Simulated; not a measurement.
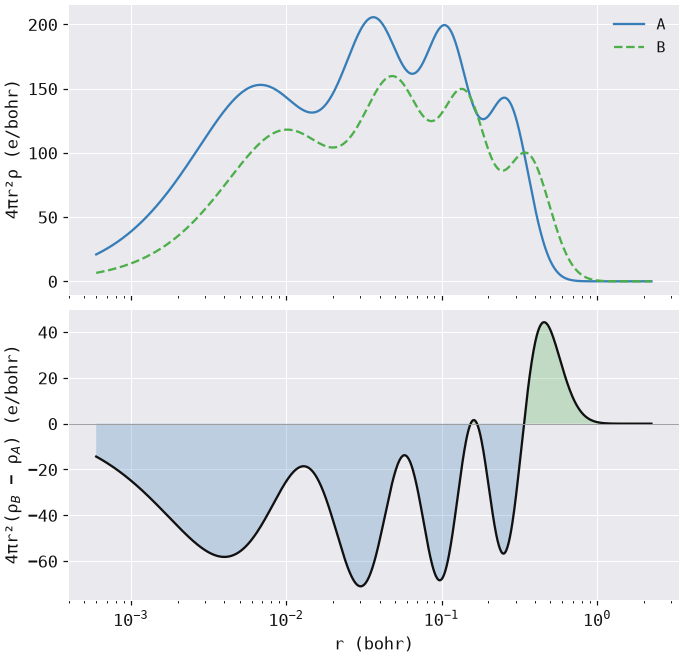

Two nuclei with the same 60 electrons, [Kr] 4d10 4f14, were computed: No⁴²⁺; Po²⁴⁺. Level of theory: scalar-relativistic Kohn-Sham, PBE, spin-polarised, spherical densities, finite nucleus. Computed with the in-house radial solver.

The plot shows both radial densities and the radial density of run B less that of run A; on the logarithmic r axis, areas aren't charges.

### Which run is A and which is B? Where does the charge move?

A is No⁴²⁺; B is Po²⁴⁺. B holds 12 electrons more than A where the difference is positive (most at r = 0.46 bohr) and 12 electrons fewer where it is negative (most at r = 0.030 bohr), with no net change. The larger nuclear charge draws every shell in.

Timing: two timed runs behind this took 0.23 s of wall time each, on one thread (processor not recorded).
